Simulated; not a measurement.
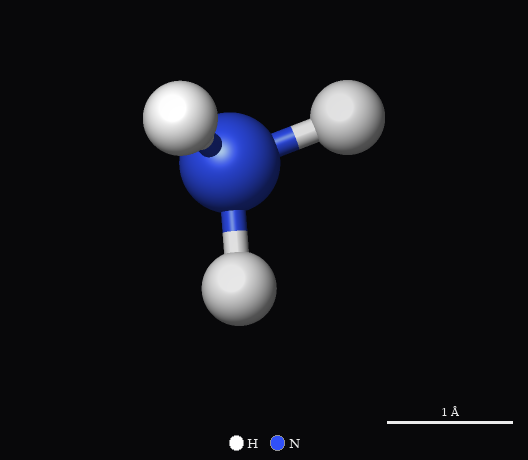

The picture shows a molecular structure as a ball-and-stick model.

The geometry was computed by an optimisation with PBE0-D4/def2-TZVP.

Identify the structure.

The molecule is NH3. This geometry has C3v symmetry. Coordination: 1 N trigonal pyramidal.

The PBE0-D4/def2-TZVP relaxation behind this (4 atoms in its input) took 0.6 s (wall time) on 8 threads of Arm Neoverse V1. The host was shared, and the program was a development build.
